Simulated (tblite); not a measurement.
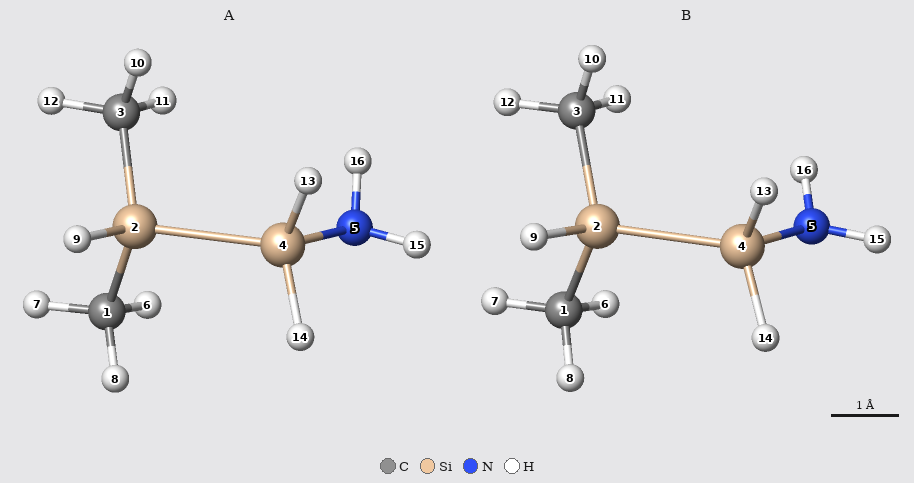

Two geometries of C$_{2}$H$_{11}$NSi$_{2}$, drawn at one scale. One is the start of a relaxation, the other its converged end. A ball-and-stick model, seen at a tilt.

Level of theory: GFN2-xTB geometry optimisation, gas phase (tblite 0.8.0). 

Which of the two is the end point?

Answer. Structure B is the relaxed one. H13 moves most after the best rigid fit: 0.32 Å. Largest moves by element: H 0.32 Å, Si 0.16 Å, N 0.09 Å, C 0.05 Å. Some distances before and after: Si2–C3 1.840 → 1.910 Å, C1–Si2 1.847 → 1.906 Å, Si4–N5 1.687 → 1.729 Å, Si4–H14 1.490 → 1.468 Å. Bond angles that change, for instance: Si4–N5–H16 109.2° → 119.0°, Si4–N5–H15 109.7° → 118.7°, N5–Si4–H13 105.8° → 113.1°. The energy falls by 31.3 kJ/mol in 52 geometry steps. The run took 0.68 s on 1 thread of Intel(R) Xeon(R) Processor @ 2.70GHz (shared host).
